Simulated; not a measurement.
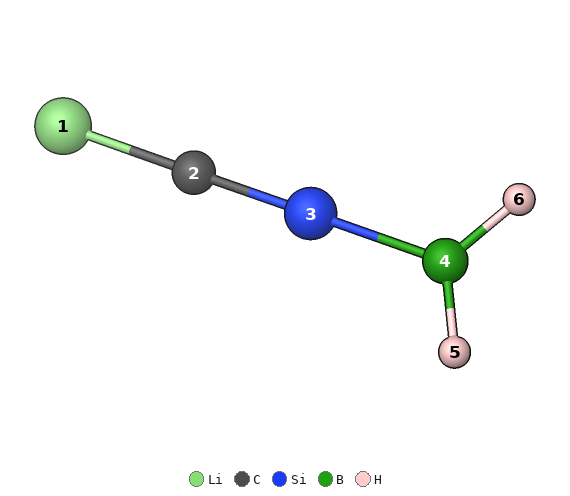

The atoms are numbered. Computed geometry: PBE-D4/def2-SVP optimisation. No frequency run is at hand to confirm it as a minimum.

Give these bond angles: Li1–C2–Si3, C2–Si3–B4, Si3–B4–H5, H5–B4–H6.

| angle | degrees |
| --- | --- |
| Li1–C2–Si3 | 179.7 |
| C2–Si3–B4 | 179.8 |
| Si3–B4–H5 | 119.5 |
| H5–B4–H6 | 120.9 |

The run behind this (6 atoms in its input) needed 7 s of wall time on 2 threads of Arm Neoverse V1. The host was shared, so the time is rough. The program was a development build.
